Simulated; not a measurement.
# Ta2NF2 monolayer: following an unstable mode

Aim: this structure of Ta2NF2 monolayer is to be tested for unstable modes, and one is followed downhill.

Method: DFT PBE, scalar-relativistic, plane waves, PAW.

### Step 1. The structure

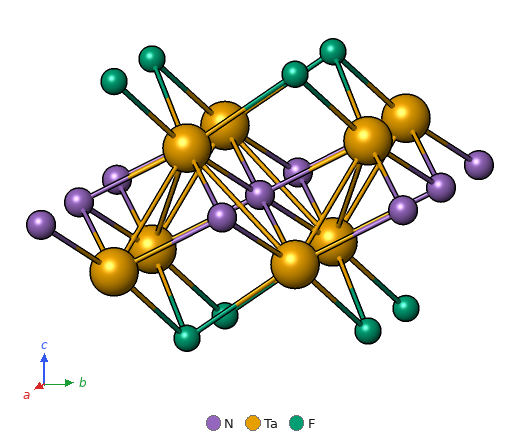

The starting structure, seen slightly off an axis (nitrogen purple, tantalum orange, fluorine teal). 2×2×1 cells are drawn. Some periodic images of atoms are drawn too.

The cell holds 5 atoms: 1 N, 2 Ta and 2 F. Its edges and angles: a = 3.303 Å, b = 3.303 Å, c = 33.200 Å, α = 90.0°, β = 90.0°, γ = 120.0°. Vacuum lies along c.

### Step 2. Phonons on a q mesh

The cell comes from relaxations at this level that are not shown. Stability and thermal properties need the whole zone. Linear response on a 6×6×1 q mesh gives force constants as far as a supercell of that size would.

Contents of input.yaml:

```yaml
crystal:
  lattice:
    - [3.302644516, 0.0, 0.0]
    - [-1.651322258, 2.8601740505, 0.0]
    - [0.0, 0.0, 33.2]
  atoms:
    - { symbol: "N", position: [0.0, 0.0, 0.3012048193] }
    - { symbol: Ta, position: [0.3333333333, 0.6666666667, 0.3310637257] }
    - { symbol: Ta, position: [0.6666666667, 0.3333333333, 0.2713459129] }
    - { symbol: F, position: [0.6666666667, 0.3333333333, 0.3712001814] }
    - { symbol: F, position: [0.3333333333, 0.6666666667, 0.2312094572] }
  periodic: [true, true, false]
kpoints:
  mp_grid: { grid: [12, 12, 1] }
hamiltonian:
  xc: pbe
scf:
  occupations: { method: methfessel_paxton, width: 0.15 }
output:
  eigenvalues: true
phonons:
  method: dfpt
  qmesh: [6, 6, 1]
  temperatures: { t_max: 1000, t_step: 50 }
  qpath:
    path:
      - [0.0, 0.0, 0.0]
      - [0.5, 0.0, 0.0]
      - [0.33333333, 0.33333333, 0.0]
      - [0.0, 0.0, 0.0]
    npoints: 10
```

Run with:

```bash
$ dft run input.yaml --threads 8 --pin off --max-ram 14336MiB --backend cpu --events-out ev --progress --plain --runs-dir out
```

Numbers of over 12 decimals in the logs are rounded to 6 here.

What it wrote:

```text
Warning: crystal.symmetry: narrowed to the stabiliser of the run's FFT grids — unitary ops 12 → 6. A phonons.method: dfpt run fills in the rows of the dynamical matrix that it does not solve by its symmetry operations, which is exact only for operations that map its FFT grids onto themselves: filled in by any other, the frequencies could depend on the order in which like atoms are typed, or, by more than the grids' own error, on where the crystal sits among the grids' points. Excluded: 6 operations. The run can therefore solve more perturbations, solve them on more k-points, or both, and cost more. [rest of the remark cut]
Engine: dft, aarch64-unknown-linux-gnu
Pseudopotentials: kind: paw
Pseudopotential: N, paw, valence charge 5, recommended cutoff 420 eV (normal), N.paw
Pseudopotential: Ta, paw, valence charge 13, recommended cutoff 420 eV (normal), Ta.paw
Pseudopotential: F, paw, valence charge 7, recommended cutoff 420 eV (normal), F.paw
Functional definition: PBE
  parameter kappa = 0.804
  parameter beta = 0.066725
  exchange = pbe_x(kappa = kappa, mu = beta*pi^2/3)
  correlation = pbe_c(beta = beta)
Crystal: 5 atoms, lattice volume = 313.612 Å³
Basis set: ecut = 420 eV, 6243 PW (Γ), exchange–correlation on 48×48×450 points (8 copies of the dense FFT grid, shifted against one another)
Bands: 28, of which v1, the nominal top of the filled ones, is band 23 counted from 1 (22 counted from 0)
Symmetry: 12 space group operations
k-points: 19 of 144 (irreducible under 6 space group operations, time reversal used)
Non-local potential: N, projectors of the file, l = 0: 2, l = 1: 2, l = 2: 1
Non-local potential: Ta, projectors of the file, l = 0: 3, l = 1: 2, l = 2: 2, l = 3: 1
Non-local potential: F, projectors of the file, l = 0: 2, l = 1: 2, l = 2: 1
PAW form: soft (Blöchl's): semilocal exchange-correlation on the pseudo side does not see the compensation charge
PAW one-centre angular grid: N, 110 points (default); XC on 64 Gauss nodes
PAW one-centre angular grid: Ta, 590 points (default); XC on 64 Gauss nodes
PAW one-centre angular grid: F, 110 points (default); XC on 64 Gauss nodes
Initial density: superposition of atomic densities (neutral atoms: chi_scale 0, normalization atom), corrected by the library's trained network
Initial wavefunctions: pseudopotential atomic-orbital guess
Functional: x = pbe(κ = 0.804, μ = 0.219515), c = pbe(β = 0.066725)
SCF iter   1: F=—  HF=-21867.251198 eV  |F-HF|=—  |Δ(HF+E_count)|=         —  Δρ=4.42e-3  dr2=6.06e-2  ethr=1.77e-3  ⟨swp⟩=11.5  Hψ=3816  notcnv=0
preconditioner: auto → LDOS  [insulator: Δε(μ)=0.153 eV  Ē_g=9.116 eV  σ=0.150 eV  W_gap=0.68  n_scr=20 (ndim 8)  ℏωp=10.5 eV  f_vac=0.784  D(μ)=1.68/eV (n_scr^D=10)  ε∞_Penn≈2.3  β→1.0]
SCF iter   2: F=—  HF=-21867.245378 eV  |F-HF|=—  |Δ(HF+E_count)|=   5.82e-3  S|Δr|=    0.00e0  Δρ=1.86e-3  dr2=8.93e-3  ethr=1.35e-4  ⟨swp⟩=3.4  Hψ=1451  notcnv=0  defer=12
SCF iter   3: F=—  HF=-21867.243610 eV  |F-HF|=—  |Δ(HF+E_count)|=   1.77e-3  S|Δr|=    0.00e0  Δρ=7.52e-4  dr2=1.44e-3  ethr=1.98e-5  ⟨swp⟩=3.7  Hψ=1318  notcnv=0  defer=12
SCF iter   4: F=—  HF=-21867.243280 eV  |F-HF|=—  |Δ(HF+E_count)|=   3.30e-4  S|Δr|=    0.00e0  Δρ=1.28e-4  dr2=4.97e-5  ethr=3.20e-6  ⟨swp⟩=3.1  Hψ=1079  notcnv=0  defer=12
SCF iter   5: F=—  HF=-21867.243298 eV  |F-HF|=—  |Δ(HF+E_count)|=   1.85e-5  S|Δr|=    0.00e0  Δρ=4.13e-5  dr2=4.12e-6  ethr=1.11e-7  ⟨swp⟩=3.6  Hψ=1220  notcnv=0  defer=12
SCF iter   6: F=—  HF=-21867.243128 eV  |F-HF|=—  |Δ(HF+E_count)|=   1.71e-4  S|Δr|=    0.00e0  Δρ=9.40e-6  dr2=1.90e-7  ethr=9.17e-9  ⟨swp⟩=3.2  Hψ=1133  notcnv=0  defer=7
SCF iter   7: F=—  HF=-21867.243128 eV  |F-HF|=—  |Δ(HF+E_count)|=   7.50e-7  S|Δr|=    0.00e0  Δρ=1.78e-6  dr2=6.20e-9  ethr=4.21e-10  ⟨swp⟩=4.1  Hψ=1326  notcnv=0  defer=7
SCF iter   8: F=—  HF=-21867.243129 eV  |F-HF|=—  |Δ(HF+E_count)|=   4.50e-8  S|Δr|=    0.00e0  Δρ=3.12e-7  dr2=1.38e-10  ethr=1.38e-11  ⟨swp⟩=3.5  Hψ=1219  notcnv=0  defer=7
SCF iter   9: F=—  HF=-21867.243129 eV  |F-HF|=—  |Δ(HF+E_count)|=   5.95e-9  S|Δr|=    0.00e0  Δρ=7.03e-8  dr2=1.10e-11  ethr=1.00e-12  ⟨swp⟩=22.0  Hψ=5294  notcnv=0
SCF iter  10: F=-21867.243129 eV  HF=-21867.243129 eV  |F-HF|=6.18e-11  |Δ(HF+E_count)|=  1.64e-10  S|Δr|=    0.00e0  Δρ=1.50e-8  dr2=5.35e-13  ethr=1.00e-12  ⟨swp⟩=9.6  Hψ=3353  notcnv=0
SCF 1 converged in 10 iterations: F = -21867.243129 eV  dr2 = 5.35e-13
  greatest PAW one-centre occupation: 0.999 electrons in one spin orbital (limit 2), on the Ta atom at site 2 (counted from 0), in its partial waves of l = 0
phonons: the bands overlap, so this run is a metal and interpolates without the dipole-dipole term. If the crystal is really an insulator or semiconductor, its LO-TO splitting is missing
NSCF: frozen V_eff on 19 k-points
WARN: eigensolver did not converge (k=1): 1 band(s) unlocked after 2 eigensolves, warm-restarted (20 sweeps on the last) at ethr=1.69e-12 eV (storage-precision floor; scheduled 1.00e-12 eV) (lowest unlocked band 27, counted from 0; max residual 3.05e-5 eV among the unlocked bands, 3.05e-5 eV over every band; other slots of this pass that fall short are told together in one closing line; warning suppressed until the next SCF loop or pass starts)
WARN: eigensolver did not converge in 3 slots of this pass, the one above among them; of largest residual over every band (k=3): 1 band(s) unlocked (lowest unlocked band 27, counted from 0; max residual 2.87e-4 eV among the unlocked bands, 2.87e-4 eV over every band); of lowest unlocked band (k=1): band 27
NSCF: frozen V_eff on 43 k-points
DFPT response loops at q = (0, 0, 0) (fractional): preconditioner auto → none (partly filled bands, converged f_vac=0.785); β = 0.50; Broyden in place of MSR1
NSCF: frozen V_eff on 156 k-points
DFPT response loops at q = (0, 0.166667, 0) (fractional): mixed as the last ones told, above
NSCF: frozen V_eff on 156 k-points
DFPT response loops at q = (0, 0.333333, 0) (fractional): mixed as the last ones told, above
NSCF: frozen V_eff on 86 k-points
DFPT response loops at q = (0, -0.5, 0) (fractional): mixed as the last ones told, above
NSCF: frozen V_eff on 288 k-points
DFPT response loops at q = (0.166667, 0.166667, 0) (fractional): mixed as the last ones told, above
NSCF: frozen V_eff on 288 k-points
DFPT response loops at q = (0.166667, 0.333333, 0) (fractional): mixed as the last ones told, above
NSCF: frozen V_eff on 156 k-points
DFPT response loops at q = (0.333333, 0.333333, 0) (fractional): mixed as the last ones told, above
SCF converged after 10 iterations
Stability not checked: this state was not tested for a lower state beside it, because cold or Methfessel-Paxton smearing, or corrected tetrahedra, fill the levels in a way that the test cannot read (fill_not_monotonic; see scf.lower_state_search)
Free energy (F): -21867.243129 eV
Harris-Foulkes:  -21867.243129 eV  (|F-HF|=6.18e-11)
Internal energy: -21867.244980 eV  (E = F + TS)
E sigma→0 (E₀):  -21867.243592 eV
Entropy (-TS):   0.001852 eV (0.370 meV/atom)
Fermi energy:    -3.644236 eV
--- Per-component energies (eV) ---
  E_band       = -1159.140271
  E_kinetic    = 1281.769754
  E_local      = -128525.088289  (includes V_loc(G=0)·N_el)
  E_nonlocal   = 222.715473
  E_hartree    = 63464.756659
  E_xc         = -657.317925
  E_vxc        = -690.043774  (∫ρ·V_xc dr)
  E_paw        = -17322.198514  (= ΣΔE_a)
  E_vpaw       = -378.011224  (= ΣTr[D̂ρ^β])
  E_aug_tail   = 0.004594  (compensation charges beyond the density's cutoff)
  E_ewald      = 59668.113267
  E_smearing   = 0.001852  (= −TS)
  E_closure    = 0.000000  (closes the sum)
  Σ components = -21867.243129   (vs F -21867.243129, Δ=0.00e0)
--- Band table (eV; the first three rows and the last of 19) ---
  k-point 0: bands = [... 19 lower, -9.9908, -6.0481, -6.0481, -4.3233, -3.7453, -2.4446, -1.9990, -1.9990, ... 1 higher]
  k-point 1: bands = [... 19 lower, -9.9624, -6.2098, -5.9122, -4.1401, -3.4234, -2.6569, -2.4450, -2.0153, ... 1 higher]
  k-point 2: bands = [... 19 lower, -9.9438, -6.5332, -5.5308, -3.9745, -2.9553, -2.7573, -2.4908, -1.9766, ... 1 higher]
  k-point 18: bands = [... 19 lower, -10.1103, -5.2577, -5.2577, -5.1734, -1.5991, -1.5991, -1.2743, -0.4684, ... 1 higher]
--- Phonons (Γ-DFPT): 10 representative perturbations + reference (Σ response iterations 52) ---
  ASR residual: 1.558e-5 → 0.000e0 eV/Å²; symmetrization residual: 4.651e-6 eV/Å²
  The last average, over the group as it would stand without the narrowing to the FFT grids, took up to 1.894e-6 eV/Å² of the zone centre's force constants
  ASR residual per site (eV/Å²): 1.56e-5 1.05e-5 9.99e-6 7.74e-6 1.01e-5
  Γ frequencies (cm⁻¹): 0.00 0.00 0.00 107.82 107.82 179.16 179.16 193.19 193.19 229.62 343.35 360.80 425.74 608.66 608.66
--- Phonons (arbitrary-q DFPT): 7 irreducible q on the 6×6×1 mesh ---
  q = [0.0000, 0.0000, 0.0000] (star 1, of the zone-centre solve; hermiticity 3.37e-7, symmetrization 2.31e-14, taken by the last average 6.85e-8): -0.00 0.00 0.00 107.82 107.82 179.16 179.16 193.19 193.19 229.62 343.35 360.80 425.74 608.66 608.66
  q = [0.0000, 0.1667, 0.0000] (star 6, 15 solved perturbations on 78 of 144 k-point pairs; hermiticity 2.18e-7, symmetrization 4.07e-11, taken by the last average 2.19e-7): -65.41 -21.55 34.29 91.60 96.97 179.71 182.97 192.35 192.83 211.73 330.94 334.21 400.00 594.86 604.45
  q = [0.0000, 0.3333, 0.0000] (star 6, 15 solved perturbations on 78 of 144 k-point pairs; hermiticity 4.93e-7, symmetrization 7.83e-11, taken by the last average 2.27e-7): -73.44 -17.09 96.33 102.88 118.34 166.40 179.91 190.33 193.94 201.17 308.49 325.66 398.89 602.01 611.61
  q = [0.0000, -0.5000, 0.0000] (star 3, 15 solved perturbations on 43 of 144 k-point pairs; hermiticity 2.25e-6, symmetrization 1.08e-6, taken by the last average 1.80e-7): -124.07 -33.56 100.21 123.90 135.89 162.33 173.78 181.81 187.80 193.10 296.60 319.18 401.85 585.25 602.01
  q = [0.1667, 0.1667, 0.0000] (star 6, 10 solved perturbations in 1110 linear systems a pass and spin channel, the states on 144 of 144 k-point pairs; hermiticity 5.50e-7, symmetrization 1.08e-10, taken by the last average 4.14e-7): -74.58 -38.25 78.74 89.81 119.02 170.90 182.77 183.08 193.26 203.35 313.45 327.40 389.75 604.52 605.43
  q = [0.1667, 0.3333, 0.0000] (star 12, 15 solved perturbations on 144 of 144 k-point pairs: no pair is spared here; hermiticity 1.99e-7, symmetrization 0.00e0, taken by the last average 2.74e-7): -100.93 -84.30 63.44 119.99 144.36 167.49 173.72 176.77 184.02 193.95 302.14 317.35 396.44 593.03 605.21
  q = [0.3333, 0.3333, 0.0000] (star 2, 10 solved perturbations in 545 linear systems a pass and spin channel, the states on 78 of 144 k-point pairs; hermiticity 4.09e-7, symmetrization 3.92e-7, taken by the last average 9.88e-8): -103.07 -82.21 -82.21 140.94 140.94 160.35 168.07 180.90 180.90 186.40 310.34 310.34 394.04 604.40 604.40
  sum rule: each row above includes the acoustic sum rule's correction from the zone centre's row sums; it moved no ω² by more than (0.55 cm⁻¹)²
  mesh force constants: q→R imaginary residual 2.90e-18; ASR residual 1.558e-5 → 0.000e0 eV/Å²; symmetrization residual 7.105e-15 eV/Å²
  interpolated dispersion: 31 rows × 15 modes
  density of states and harmonic sums: on the 24×24×1 q-mesh, interpolated from the force constants of a 6×6×1 supercell (no non-analytic term)
  largest difference from the sums on the solved wave vectors: F 3.41e-2 eV, S 4.00e-5 and C_V 6.26e-6 eV/K
  zero-point energy: 0.214083 eV/cell   skipped modes (ω ≤ 0): 124, of them read as no rigid motion or as one in doubt: 121 (2.010e0 modes/cell left out, lowest -124.07 cm⁻¹)   left out of the sums: 1.34e-1 of the cell's modes: C_V's classical limit lies that fraction below 3 k_B per atom; for a crystal, a wire or a layer, F and S can be off by more, and a phonons.interpolated_qmesh denser along its periods is the remedy for the sampling
```

It took 15 min on 8 threads of Arm Neoverse V2, shared host; peak memory 3 GiB.

In the SCF lines HF is the Harris–Foulkes energy and dr2 the Hartree energy of the density residual, in eV; the loop may stop once dr2 is under the threshold and the program's other checks hold. Hψ counts applications of the Hamiltonian.

This step gave:

```
gap on the k-mesh                                       : 0 eV
sum-rule residual before enforcement                    : 1.56e-5 eV/Å²
lowest frequency on the path                            : -124.1 cm⁻¹
point group                                             : -3m
highest frequency on the path or at a solved wavevector : 611.7 cm⁻¹
area per atom                                           : 1.889 Å²
highest optical mode at the zone centre (no LO-TO term) : 608.7 cm⁻¹
lowest optical zone-centre mode                         : 107.8 cm⁻¹
lowest mode on the q mesh (acoustic modes at Γ apart)   : -124.1 cm⁻¹
```

Frequencies (cm⁻¹) solved at each irreducible wavevector; negative means imaginary. Frequencies by wavevector, by row:

```csv
q in reciprocal lattice units,star,mode 1,mode 2,mode 3,mode 4,mode 13,mode 14,mode 15
0 0 0,1,0,0,0,107.8,425.7,608.7,608.7
0 0.1667 0,6,-65.4,-21.6,34.3,91.6,400,594.9,604.5
0 0.3333 0,6,-73.4,-17.1,96.3,102.9,398.9,602,611.6
0 -0.5 0,3,-124.1,-33.6,100.2,123.9,401.9,585.2,602
0.1667 0.1667 0,6,-74.6,-38.2,78.7,89.8,389.8,604.5,605.4
0.1667 0.3333 0,12,-100.9,-84.3,63.4,120,396.4,593,605.2
0.3333 0.3333 0,2,-103.1,-82.2,-82.2,140.9,394,604.4,604.4
```

Interpolated from a 6×6×1 q mesh. The phonon branches at the labelled points (cm⁻¹):

```csv
point,branch 1,branch 2,branch 3,branch 4,branch 12,branch 13,branch 14,branch 15
Γ,0,0,0,108,361,426,609,609
M,-124,-34,100,124,319,402,585,602
K,-103,-82,-82,141,310,394,604,604
Γ,0,0,0,108,361,426,609,609
```

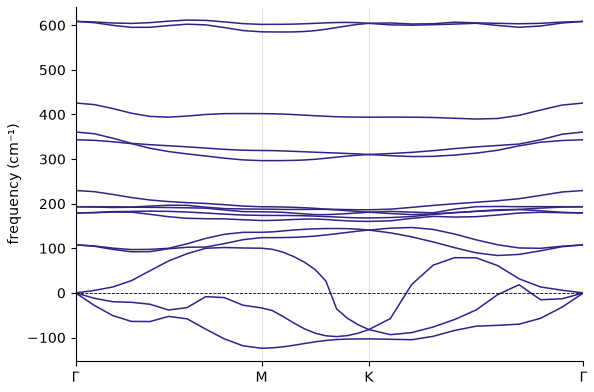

Phonon branches along the path.

Symmetry leaves 7 wavevectors to solve. The lowest mode among them, the acoustic zeros apart, lies at q = (0, -0.5, 0) and is imaginary, 124.1i cm⁻¹, so the energy falls along it.

### Step 3. The mode frozen in, largest atomic shift 0 Å

The mode followed lies at q = (0, -0.5, 0) with frequency 124.1i cm⁻¹, the softest among the wavevectors solved. At small amplitude the distorted cell has space group no. 11 by a symmetry search on the positions. The undistorted cell that holds it gives the zero of energy on the same k mesh.

System of this step: Ta2NF2 monolayer. The cell holds 10 atoms: 2 N, 4 Ta and 4 F. Its edges and angles: a = 3.303 Å, b = 5.720 Å, c = 33.200 Å, α = 90.0°, β = 90.0°, γ = 90.0°. It derives from Ta2NF2. Vacuum lies along c.

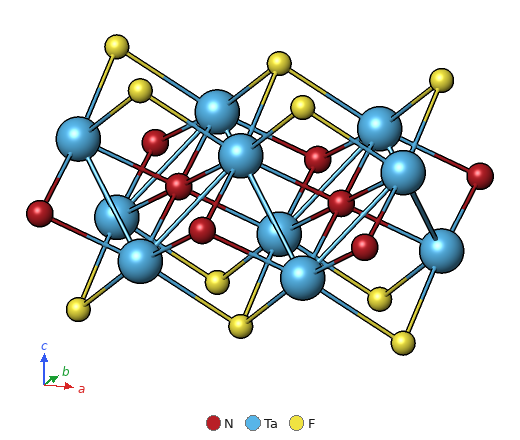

The cell of this step (nitrogen red, tantalum blue, fluorine yellow). 2×1×1 cells are drawn. Some periodic images of atoms are drawn too.

Contents of input.yaml:

```yaml
crystal:
  lattice:
    - [3.302644516, 0.0, 0.0]
    - [0.0, 5.720348101, 0.0]
    - [0.0, 0.0, 33.2]
  atoms:
    - { symbol: "N", position: [0.0, 0.0, 0.3012048193] }
    - { symbol: "N", position: [0.5, 0.5, 0.3012048193] }
    - { symbol: Ta, position: [1.0, 0.3333333333, 0.3310637257] }
    - { symbol: Ta, position: [0.5, 0.8333333333, 0.3310637257] }
    - { symbol: Ta, position: [0.5, 0.1666666667, 0.2713459129] }
    - { symbol: Ta, position: [1.0, 0.6666666667, 0.2713459129] }
    - { symbol: F, position: [0.5, 0.1666666667, 0.3712001814] }
    - { symbol: F, position: [1.0, 0.6666666667, 0.3712001814] }
    - { symbol: F, position: [1.0, 0.3333333333, 0.2312094572] }
    - { symbol: F, position: [0.5, 0.8333333333, 0.2312094572] }
  periodic: [true, true, false]
kpoints:
  mp_grid: { grid: [12, 6, 1] }
hamiltonian:
  xc: pbe
scf:
  occupations: { method: methfessel_paxton, width: 0.15 }
output:
  forces: true
  stress: true
  eigenvalues: true
```

What it wrote:

```text
[...]
Crystal: 10 atoms, lattice volume = 627.224 Å³
Basis set: ecut = 420 eV, 12295 PW (Γ), exchange–correlation on 48×80×450 points (8 copies of the dense FFT grid, shifted against one another)
Bands: 55, of which v1, the nominal top of the filled ones, is band 45 counted from 1 (44 counted from 0)
Symmetry: 8 space group operations
[...]
k-points: 28 of 72
[...]
k-point 1: bands = [... 41 lower, -6.2166, -5.9153, -4.1441, -3.7050, -3.6983, -3.4276, -2.6611, -2.4479, ... 6 higher]
  k-point 2: bands = [... 41 lower, -6.5398, -5.5339, -4.3112, -4.0514, -3.9791, -2.9591, -2.7610, -2.5869, ... 6 higher]
  k-point 27: bands = [... 41 lower, -7.4441, -3.4310, -3.4310, -3.3280, -3.3280, -2.6754, -2.6754, -1.8931, ... 6 higher]
  ° read free of the cell's end (the report's vacuum.weakly_bound_levels)
[key lines of the parts left out:]
SCF converged after 7 iterations
Free energy (F): -43734.495697 eV
Fermi energy:    -3.647280 eV
P = ½ c Tr σ = -0.0012 N/m
```

It took 9 s on 8 threads; peak memory 2.2 GiB; 65 s of CPU time.

This step gave:

```yaml
energy_from_the_undistorted_cell: 0 meV/atom
```

### Step 4. The mode frozen in, largest atomic shift 0.22 Å

The atoms are moved along the unstable eigenvector, the largest shift by 0.22 Å, with the cell fixed.

Contents of input.yaml:

```yaml
crystal:
  lattice:
    - [3.302644516, 0.0, 0.0]
    - [0.0, 5.720348101, 0.0]
    - [0.0, 0.0, 33.2]
  atoms:
    - { symbol: "N", position: [0.0, -0.0094276302, 0.2947804921] }
    - { symbol: "N", position: [0.5, 0.5094276302, 0.3076291465] }
    - { symbol: Ta, position: [1.0, 0.3202629122, 0.33126582] }
    - { symbol: Ta, position: [0.5, 0.8464037544, 0.3308616314] }
    - { symbol: Ta, position: [0.5, 0.1797370878, 0.2711438186] }
    - { symbol: Ta, position: [1.0, 0.6535962456, 0.2715480072] }
    - { symbol: F, position: [0.5, 0.1621260052, 0.3735631966] }
    - { symbol: F, position: [1.0, 0.6712073281, 0.3688371662] }
    - { symbol: F, position: [1.0, 0.3378739948, 0.228846442] }
    - { symbol: F, position: [0.5, 0.8287926719, 0.2335724724] }
  periodic: [true, true, false]
kpoints:
  mp_grid: { grid: [12, 6, 1] }
hamiltonian:
  xc: pbe
scf:
  occupations: { method: methfessel_paxton, width: 0.15 }
output:
  forces: true
  stress: true
  eigenvalues: true
```

What it wrote:

```text
[...]
Crystal: 10 atoms, lattice volume = 627.224 Å³
Basis set: ecut = 420 eV, 12295 PW (Γ), exchange–correlation on 48×80×450 points (8 copies of the dense FFT grid, shifted against one another)
Bands: 55, of which v1, the nominal top of the filled ones, is band 45 counted from 1 (44 counted from 0)
Symmetry: 4 space group operations
[...]
k-points: 28 of 72
[...]
k-point 1: bands = [... 41 lower, -6.1712, -5.9156, -4.2819, -4.1255, -3.7783, -3.4062, -3.1399, -2.3925, ... 6 higher]
  k-point 2: bands = [... 41 lower, -6.4451, -5.5907, -4.5179, -4.4193, -4.0903, -3.1208, -2.7387, -2.5612, ... 6 higher]
  k-point 27: bands = [... 41 lower, -7.3106, -3.6067, -3.6067, -3.4735, -3.4735, -2.7942, -2.7942, -1.8384, ... 6 higher]
  ° read free of the cell's end (the report's vacuum.weakly_bound_levels)
[key lines of the parts left out:]
SCF converged after 8 iterations
Free energy (F): -43734.595576 eV
Fermi energy:    -3.756585 eV
P = ½ c Tr σ = -1.5990 N/m
```

Elapsed: 10 s, on 8 threads; peak memory 2.2 GiB.

This step gave:

```
energy from the undistorted cell : -9.758 meV/atom
```

The energy, extrapolated to zero smearing, is -9.76 meV/atom against the undistorted cell.

[end of part 1 of 3]

[Logs are printed without paths, hosts, clocks, repeated set-up lines and the standing remarks that a program may print on its own settings, such as how far it seeks lower states.]

[Hosts, paths, dates, database ids (printed as entryN), source tags and the programs' standing remarks are cut or masked in the printed files.]
